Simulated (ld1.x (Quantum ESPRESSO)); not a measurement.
# A PAW potential for Se, from input to tests

Aim: build the potential from the settings below, then test how well it stands in for the atom: other configurations, scattering, ghost states and the plane-wave cutoff that it needs.

Method: ld1.x (Quantum ESPRESSO) 7.5, PBE, scalar-relativistic.

## 1. The atom and the settings

The settings as typed:

* element: selenium (Se, Z = 34)
* type: PAW
* frozen core: [Ne]
* valence charge: 24
* reference configuration: 3s2 3p6 3d10 4s2 4p4
* partial waves: 3s (bound): rcut 0.85, rcutus 1.15 bohr; 4s (bound): rcut 0.85, rcutus 1.15 bohr; 3p (bound): rcut 0.80, rcutus 1.00 bohr; 4p (bound): rcut 0.80, rcutus 1.00 bohr; 3d (bound): rcut 0.75, rcutus 0.85 bohr; 3d channel at -3.55 Ry: rcut 0.75, rcutus 0.85 bohr
* local potential: all-electron potential smoothed inside 0.65 bohr (lloc = -1)
* core correction: Bessel-smoothed model core inside 0.85 bohr
* augmentation charge: BESSEL, radius 0.80 bohr

The nodes and maxima of the atom's own shells, from an earlier all-electron run, set the scale for the radii.

All-electron outer shells of the reference configuration (PBE, scalar-relativistic, ld1.x):

```csv
shell,level (eV),outermost node (bohr),outermost maximum (bohr)
2s,-1607.20,0.06,0.17
2p,-1413.61,–,0.13
3s,-213.51,0.24,0.50
3p,-152.98,0.21,0.50
3d,-53.12,–,0.45
4s,-17.29,0.70,1.51
4p,-6.51,0.74,1.82
```

## 2. Generating the potential

The input, Se.in:

```
 &input
   title='Se', zed=34., rel=1, dft='PBE', iswitch=3,
   config='[Ar] 3d10 4s2 4p4',
   nld=3, rlderiv=1.25, eminld=-18.0, emaxld=5.0, deld=0.04
 /
 &inputp
   pseudotype=3, lpaw=.true., tm=.true., lloc=-1, rcloc=0.65,
   nlcc=.true., new_core_ps=.true., rcore=0.85,
   which_augfun='BESSEL', rmatch_augfun=0.80,
   file_pseudopw='Se.UPF', file_wfcaegen='ae.wfc', file_wfcncgen='nc.wfc', file_beta='beta', file_chi='chi', file_wfcusgen='us.wfc'
 /
6
3S  1  0   2.00   0.00  0.85  1.15  0.0
4S  2  0   2.00   0.00  0.85  1.15  0.0
3P  2  1   6.00   0.00  0.80  1.00  0.0
4P  3  1   4.00   0.00  0.80  1.00  0.0
3D  3  2  10.00   0.00  0.75  0.85  0.0
3D  3  2   0.00  -3.55  0.75  0.85  0.0
 &test
   configts(1)='3s2 3p6 3d10 4s2 4p4'
 /
```

Launch:

```
$ ld1.x < Se.in > Se.out
```

What the program wrote to Se.out (without the banner and most projector matrices):

```text
     Program LD1 v.7.5
     --------------------------- All-electron run ----------------------------

     Se
     scalar relativistic calculation

     atomic number is 34.00
     dft =PBE   lsd =0 sic =0 latt =0  beta=0.20 tr2=1.0E-14
     Exchange-correlation= PBE
                           (   1   4   3   4   0   0   0)
     mesh =1211 r(mesh) =  99.34906 a.u. xmin = -7.00 dx = 0.01250
     1 Ry =  13.60569312 eV, c = 137.03599908

     n l     nl                  e(Ry)          e(Ha)          e(eV)
     1 0     1S 1( 2.00)      -919.1109      -459.5554    -12505.1404
     2 0     2S 1( 2.00)      -118.1270       -59.0635     -1607.1992
     2 1     2P 1( 6.00)      -103.8987       -51.9494     -1413.6139
     3 0     3S 1( 2.00)       -15.6929        -7.8465      -213.5132
     3 1     3P 1( 6.00)       -11.2438        -5.6219      -152.9802
     3 2     3D 1(10.00)        -3.9046        -1.9523       -53.1252
     4 0     4S 1( 2.00)        -1.2706        -0.6353       -17.2871
     4 1     4P 1( 4.00)        -0.4786        -0.2393        -6.5114

     final scf error:  7.2E-15 reached in  37 iterations

     Etot =   -4859.930912 Ry,   -2429.965456 Ha,  -66122.728588 eV

     Ekin =    4959.210068 Ry,    2479.605034 Ha,   67473.490323 eV
     Encl =  -11716.142983 Ry,   -5858.071491 Ha, -159406.246009 eV
     Eh   =    2072.608841 Ry,    1036.304420 Ha,   28199.279851 eV
     Exc  =    -175.606838 Ry,     -87.803419 Ha,   -2389.252753 eV

     normalization and overlap integrals

     s(1S/1S) =  1.000000  <r> =   0.0441  <r2> =    0.0026  r(max) =   0.0287
     s(2S/2S) =  1.000000  <r> =   0.1959  <r2> =    0.0453  r(max) =   0.1651
     s(2P/2P) =  1.000000  <r> =   0.1711  <r2> =    0.0359  r(max) =   0.1318
     s(3S/3S) =  1.000000  <r> =   0.5740  <r2> =    0.3794  r(max) =   0.5021
     s(3P/3P) =  1.000000  <r> =   0.5896  <r2> =    0.4078  r(max) =   0.5021
     s(3D/3D) =  1.000000  <r> =   0.6306  <r2> =    0.4978  r(max) =   0.4544
     s(4S/4S) =  1.000000  <r> =   1.7954  <r2> =    3.7077  r(max) =   1.5085
     s(4P/4P) =  1.000000  <r> =   2.3024  <r2> =    6.2781  r(max) =   1.8196

     ------------------------ End of All-electron run ------------------------

     --------------------- Generating PAW atomic setup --------------------

      Generating local potential from pseudized AE potential:
      Matching radius rcloc =   0.6500

      Local pseudo, rcloc= 0.653 Estimated cut-off energy=    57.24 Ry

      Computing core charge for nlcc:

       r > 0.86 : true rho core
      Core charge pseudized with two Bessel functions
      Integrated core pseudo-charge :   0.01
      Wfc-us  3S rcutus= 1.160  Estimated cut-off energy=    42.40 Ry
      Wfc-us  4S rcutus= 1.160  Estimated cut-off energy=    87.76 Ry
      Wfc-us  3P rcutus= 0.999  Estimated cut-off energy=    85.28 Ry
      Wfc-us  4P rcutus= 0.999  Estimated cut-off energy=   160.97 Ry
      Wfc-us  3D rcutus= 0.860  Estimated cut-off energy=   157.87 Ry
      Wfc-us  3D rcutus= 0.860  Estimated cut-off energy=   160.04 Ry

     Required augmentation: BESSEL   radius:    0.800000
     Suggested rho cutoff for augmentation: 152.28 Ry

     Estimated PAW energy = -856.329235 Ryd

     The PAW screened D coefficients
     9.18984    19.31530     0.00000     0.00000     0.00000     0.00000
    19.31530    18.52172     0.00000     0.00000     0.00000     0.00000
     0.00000     0.00000    -1.69071     3.40187     0.00000     0.00000
     0.00000     0.00000     3.40187     1.58814     0.00000     0.00000
     0.00000     0.00000     0.00000     0.00000    -4.19652    -2.33750
     0.00000     0.00000     0.00000     0.00000    -2.33750    -1.30137

     The PAW descreened D coefficients (US)
    17.97769     1.96437     0.00000     0.00000     0.00000     0.00000
     1.96437    -1.17972     0.00000     0.00000     0.00000     0.00000
     0.00000     0.00000    11.60946    -1.90939     0.00000     0.00000
     0.00000     0.00000    -1.90939    -4.01244     0.00000     0.00000
     0.00000     0.00000     0.00000     0.00000    10.85735     6.20198
     0.00000     0.00000     0.00000     0.00000     6.20198     3.54245

     ------------------- End of pseudopotential generation -------------------

     [... the all-electron block is printed once more ...]


     Computing logarithmic derivative in   1.24285
     Computing logarithmic derivative in   1.24285
     Computing the partial wave expansion
     R is outside the sphere for l=    0 j= 0.00
     R is outside the sphere for l=    0 j= 0.00
     R is outside the sphere for l=    1 j= 0.00
     R is outside the sphere for l=    1 j= 0.00
     R is outside the sphere for l=    2 j= 0.00
     R is outside the sphere for l=    2 j= 0.00

     ---------------------- Testing the pseudopotential ----------------------

     Se
     scalar relativistic calculation

     atomic number is 34.00   valence charge is 24.00
     dft = SLA  PW   PBX  PBC   lsd =0 sic =0 latt =0  beta=0.20 tr2=1.0E-14
     mesh =1211 r(mesh) =  99.34906 xmin = -7.00 dx = 0.01250

     n l     nl             e AE (Ry)        e PS (Ry)    De AE-PS (Ry)
     1 0     3S   1( 2.00)      -15.69293      -15.69269       -0.00024
     2 1     3P   1( 6.00)      -11.24384      -11.24360       -0.00024
     3 2     3D   1(10.00)       -3.90463       -3.90447       -0.00016
     2 0     4S   1( 2.00)       -1.27058       -1.27057       -0.00001
     3 1     4P   1( 4.00)       -0.47858       -0.47854       -0.00004

     eps = 9.0E-15  iter = 11

     Etot =   -4859.930912 Ry,   -2429.965456 Ha,  -66122.728588 eV
     Etotps =  -856.332300 Ry,    -428.166150 Ha,  -11650.994489 eV

     Ekin =     815.686926 Ry,     407.843463 Ha,   11097.986002 eV
     Encl =   -2117.369291 Ry,   -1058.684646 Ha,  -28808.276805 eV
     Ehrt =     620.957745 Ry,     310.478872 Ha,    8448.560515 eV
     Ecxc =    -175.607680 Ry,     -87.803840 Ha,   -2389.264201 eV
     (Ecc =      -0.003660 Ry,      -0.001830 Ha,      -0.049803 eV)

     ---------------------- End of pseudopotential test ----------------------
```

Run time: 2.9 s. Hardware: 1 thread, shared host. (Generation and the later configuration tests together.)

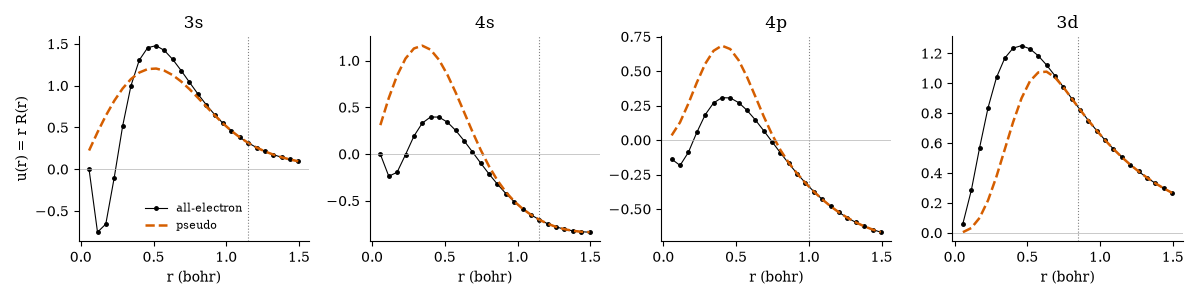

Bound waves of the atom and their pseudo partners (3s, 4s, 4p, 3d), with the matching radii dotted. The curves join 26 sampled radii, too few to resolve the innermost nodes.

## 3. Testing the new file in other configurations

The input, Se.test.in:

```
 &input
   title='Se', zed=34., rel=1, dft='PBE', iswitch=2,
   config='[Ar] 3d10 4s2 4p4'
 /
 &test
   file_pseudo='Se.UPF', nconf=8,
   configts(1)='3s2 3p6 3d10 4s2 4p4',
   configts(2)='3s2 3p6 3d10 4s2 4p3',
   configts(3)='3s2 3p6 3d10 4s2 4p2',
   configts(4)='3s2 3p6 3d10 4s2 4p1',
   configts(5)='3s2 3p6 3d9 4s2 4p5',
   configts(6)='3s2 3p6 3d10 4s2 4p3.5',
   configts(7)='3s2 3p6 3d10 4s1 4p4',
   configts(8)='3s2 3p6 3d10 4s2 4p0'
 /
```

Launch:

```
$ ld1.x < Se.test.in > Se.test.out
```

Se.test.out, the pseudopotential blocks:

```text
     ---------------------- Testing the pseudopotential ----------------------

     Se
     scalar relativistic calculation

     atomic number is 34.00   valence charge is 24.00
     dft =SLA  PW   PBX  PBC   lsd =0 sic =0 latt =0  beta=0.20 tr2=1.0E-14
     mesh =1211 r(mesh) =  99.34906 xmin = -7.00 dx = 0.01250

     n l     nl             e AE (Ry)        e PS (Ry)    De AE-PS (Ry)
     1 0     3S   1( 2.00)      -15.69293      -15.69269       -0.00024
     2 1     3P   1( 6.00)      -11.24384      -11.24360       -0.00024
     3 2     3D   1(10.00)       -3.90463       -3.90447       -0.00016
     2 0     4S   1( 2.00)       -1.27058       -1.27057       -0.00001
     3 1     4P   1( 4.00)       -0.47858       -0.47854       -0.00004

     eps = 8.8E-15  iter = 11

     Etot =   -4859.930912 Ry,   -2429.965456 Ha,  -66122.728588 eV
     Etotps =  -856.332300 Ry,    -428.166150 Ha,  -11650.994490 eV

     Ekin =     815.686926 Ry,     407.843463 Ha,   11097.986001 eV
     Encl =   -2117.369291 Ry,   -1058.684646 Ha,  -28808.276805 eV
     Ehrt =     620.957745 Ry,     310.478872 Ha,    8448.560515 eV
     Ecxc =    -175.607680 Ry,     -87.803840 Ha,   -2389.264201 eV
     (Ecc =      -0.003660 Ry,      -0.001830 Ha,      -0.049803 eV)

     ---------------------- End of pseudopotential test ----------------------

     ---------------------- Testing the pseudopotential ----------------------

     Se
     [...]
     n l     nl             e AE (Ry)        e PS (Ry)    De AE-PS (Ry)
     1 0     3S   1( 2.00)      -16.46489      -16.46395       -0.00094
     2 1     3P   1( 6.00)      -12.01567      -12.01469       -0.00099
     3 2     3D   1(10.00)       -4.67522       -4.67431       -0.00091
     2 0     4S   1( 2.00)       -1.97407       -1.97405       -0.00002
     3 1     4P   1( 3.00)       -1.13236       -1.13222       -0.00014

     eps = 2.5E-16  iter = 16

     Etot =   -4859.133820 Ry,   -2429.566910 Ha,  -66111.883602 eV
     Etotps =  -855.535161 Ry,    -427.767580 Ha,  -11640.148853 eV
     dEtot_ae =       0.797092 Ry
     dEtot_ps =       0.797140 Ry,   Delta E=      -0.000048 Ry

     [...]
     ---------------------- End of pseudopotential test ----------------------

     ---------------------- Testing the pseudopotential ----------------------

     Se
     [...]
     n l     nl             e AE (Ry)        e PS (Ry)    De AE-PS (Ry)
     1 0     3S   1( 2.00)      -17.36497      -17.36309       -0.00188
     2 1     3P   1( 6.00)      -12.91542      -12.91339       -0.00203
     3 2     3D   1(10.00)       -5.57233       -5.57038       -0.00195
     2 0     4S   1( 2.00)       -2.76610       -2.76610        0.00000
     3 1     4P   1( 2.00)       -1.87154       -1.87123       -0.00031

     eps = 3.4E-15  iter = 14

     Etot =   -4857.638255 Ry,   -2428.819128 Ha,  -66091.535400 eV
     Etotps =  -854.039572 Ry,    -427.019786 Ha,  -11619.800338 eV
     dEtot_ae =       2.292657 Ry
     dEtot_ps =       2.292728 Ry,   Delta E=      -0.000071 Ry

     [...]
     ---------------------- End of pseudopotential test ----------------------

     ---------------------- Testing the pseudopotential ----------------------

     Se
     [...]
     n l     nl             e AE (Ry)        e PS (Ry)    De AE-PS (Ry)
     1 0     3S   1( 2.00)      -18.37133      -18.36843       -0.00290
     2 1     3P   1( 6.00)      -13.92114      -13.91792       -0.00322
     3 2     3D   1(10.00)       -6.57383       -6.57065       -0.00318
     2 0     4S   1( 2.00)       -3.62504       -3.62522        0.00017
     3 1     4P   1( 1.00)       -2.67637       -2.67583       -0.00054

     eps = 3.7E-15  iter = 18

     Etot =   -4855.369484 Ry,   -2427.684742 Ha,  -66060.667194 eV
     Etotps =  -851.770868 Ry,    -425.885434 Ha,  -11588.933044 eV
     dEtot_ae =       4.561428 Ry
     dEtot_ps =       4.561432 Ry,   Delta E=      -0.000004 Ry

     [...]
     ---------------------- End of pseudopotential test ----------------------

     ---------------------- Testing the pseudopotential ----------------------

     Se
     [...]
     n l     nl             e AE (Ry)        e PS (Ry)    De AE-PS (Ry)
     1 0     3S   1( 2.00)      -16.58063      -16.56049       -0.02014  !
     2 1     3P   1( 6.00)      -12.11407      -12.09017       -0.02390  !
     3 2     3D   1( 9.00)       -4.75108       -4.72409       -0.02700  !
     2 0     4S   1( 2.00)       -1.43513       -1.43690        0.00177
     3 1     4P   1( 5.00)       -0.57288       -0.57214       -0.00074

     eps = 2.6E-15  iter = 17

     Etot =   -4856.133039 Ry,   -2428.066519 Ha,  -66071.055886 eV
     Etotps =  -852.545380 Ry,    -426.272690 Ha,  -11599.470807 eV
     dEtot_ae =       3.797874 Ry
     dEtot_ps =       3.786921 Ry,   Delta E=       0.010953 Ry

     [...]
     ---------------------- End of pseudopotential test ----------------------

     ---------------------- Testing the pseudopotential ----------------------

     Se
     [...]
     n l     nl             e AE (Ry)        e PS (Ry)    De AE-PS (Ry)
     1 0     3S   1( 2.00)      -16.06094      -16.06038       -0.00055
     2 1     3P   1( 6.00)      -11.61180      -11.61123       -0.00057
     3 2     3D   1(10.00)       -4.27213       -4.27163       -0.00049
     2 0     4S   1( 2.00)       -1.60936       -1.60935       -0.00002
     3 1     4P   1( 3.50)       -0.79310       -0.79302       -0.00008

     eps = 4.2E-15  iter = 14

     Etot =   -4859.614169 Ry,   -2429.807084 Ha,  -66118.419074 eV
     Etotps =  -856.015529 Ry,    -428.007764 Ha,  -11646.684594 eV
     dEtot_ae =       0.316743 Ry
     dEtot_ps =       0.316772 Ry,   Delta E=      -0.000028 Ry

     [...]
     ---------------------- End of pseudopotential test ----------------------

     ---------------------- Testing the pseudopotential ----------------------

     Se
     [...]
     n l     nl             e AE (Ry)        e PS (Ry)    De AE-PS (Ry)
     1 0     3S   1( 2.00)      -16.58631      -16.58652        0.00021
     2 1     3P   1( 6.00)      -12.13647      -12.13722        0.00075
     3 2     3D   1(10.00)       -4.79328       -4.79445        0.00118
     2 0     4S   1( 1.00)       -2.03685       -2.03629       -0.00056
     3 1     4P   1( 4.00)       -1.18268       -1.18259       -0.00010

     eps = 3.6E-15  iter = 15

     Etot =   -4858.285861 Ry,   -2429.142930 Ha,  -66100.346523 eV
     Etotps =  -854.687382 Ry,    -427.343691 Ha,  -11628.614233 eV
     dEtot_ae =       1.645051 Ry
     dEtot_ps =       1.644919 Ry,   Delta E=       0.000133 Ry

     [...]
     ---------------------- End of pseudopotential test ----------------------

     ---------------------- Testing the pseudopotential ----------------------

     Se
     [...]
     n l     nl             e AE (Ry)        e PS (Ry)    De AE-PS (Ry)
     1 0     3S   1( 2.00)      -19.47059      -19.46692       -0.00367
     2 1     3P   1( 6.00)      -15.01937      -15.01510       -0.00427
     3 2     3D   1(10.00)       -7.66598       -7.66163       -0.00435
     2 0     4S   1( 2.00)       -4.53649       -4.53722        0.00073
     3 1     4P   1( 0.00)       -3.53323       -3.53251       -0.00071

     eps = 3.0E-15  iter = 17

     Etot =   -4852.269044 Ry,   -2426.134522 Ha,  -66018.483566 eV
     Etotps =  -848.670577 Ry,    -424.335288 Ha,  -11546.751429 eV
     dEtot_ae =       7.661868 Ry
     dEtot_ps =       7.661724 Ry,   Delta E=       0.000144 Ry

     [...]
     ---------------------- End of pseudopotential test ----------------------
```

Energies count from the reference configuration 3s2 3p6 3d10 4s2 4p4; the error is all-electron less pseudo.

| valence configuration | charge | ΔE all-electron (eV) | error AE − PS (meV) |
| --- | --- | --- | --- |
| 3s2 3p6 3d10 4s2 4p3 | +1 | 10.845 | -0.7 |
| 3s2 3p6 3d10 4s2 4p2 | +2 | 31.193 | -1.0 |
| 3s2 3p6 3d10 4s2 4p1 | +3 | 62.061 | -0.1 |
| 3s2 3p6 3d9 4s2 4p5 | 0 | 51.673 | +149 |
| 3s2 3p6 3d10 4s2 4p3.5 | +0.5 | 4.310 | -0.4 |
| 3s2 3p6 3d10 4s1 4p4 | +1 | 22.382 | +1.8 |
| 3s2 3p6 3d10 4s2 4p0 | +4 | 104.245 | +2.0 |

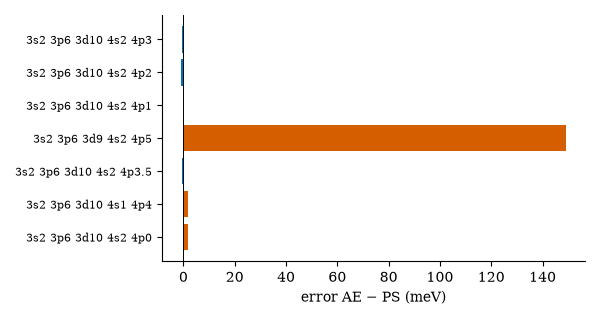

Error of the potential in each test configuration.

## 4. Does it scatter like the atom?

Taken from the files of the generation run. The phase is arctan(r·u′/u) with u = r·R, unwrapped, with energies in Ry. A pole is an energy at which the radial function vanishes at the test radius. The pseudo phase is shifted by a multiple of π to meet the all-electron one at the reference energy. Levels narrower than the energy grid can be missing from the poles. Left out: s, p, where the overlap operator is not positive , so their phases aren't trusted. The last column is the largest difference on the grid between −1 and +1 Ry.

| channel | radius (bohr) | reference (Ry) | poles AE | poles PS | window around the reference with phases within 0.05 rad (Ry) | largest difference near zero (rad) |
| --- | --- | --- | --- | --- | --- | --- |
| d | 1.24 | -3.90 | -3.05 | -3.05 | the whole range | 0.003 |

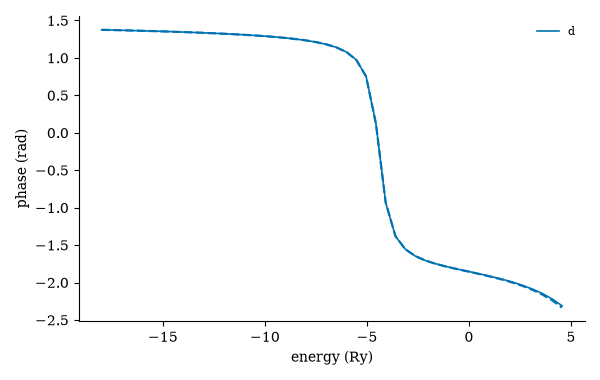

All-electron (solid) and pseudo (dashed) phases against energy.

## 5. Plane-wave convergence, by spherical Bessel functions

This step uses the generator's waves and projectors in a separate script. Basis: spherical Bessel functions vanishing at 20 bohr, q² up to the cutoff; potential fixed at the reference.

No cutoffs are read. The overlap operator is not positive in s, p (lowest eigenvalue -0.477), so the test is not defined there. The ghost test is not conclusive.

## 6. What came out

| quantity | value |
| --- | --- |
| cutoffs | not determined |
| bound ghosts | not determined |
| largest test error (AE − PS) | +149 meV, for 3s2 3p6 3d9 4s2 4p5 |
| largest phase difference near zero energy, channels read | 0.003 rad |
| lowest eigenvalue of the overlap (Bessel basis) | -0.477 (p) |

What this shows: The overlap operator is not positive definite in s, p, so a plane-wave run would break down once the basis is large enough. The worst unpolarised test, 3s2 3p6 3d9 4s2 4p5, is off by 149 meV on 51.7 eV; by total energies transferability rates as fair for so large an energy. That test lies far up in energy; among those under 40 eV, nearer to bonding, the largest error is 1.8 meV. No cutoffs are read. Ghosts could not be judged. Near zero energy the phases of the channels with partial waves that could be evaluated agree within 0.003 rad. These are tests on the free atom; a crystal test is still owed.
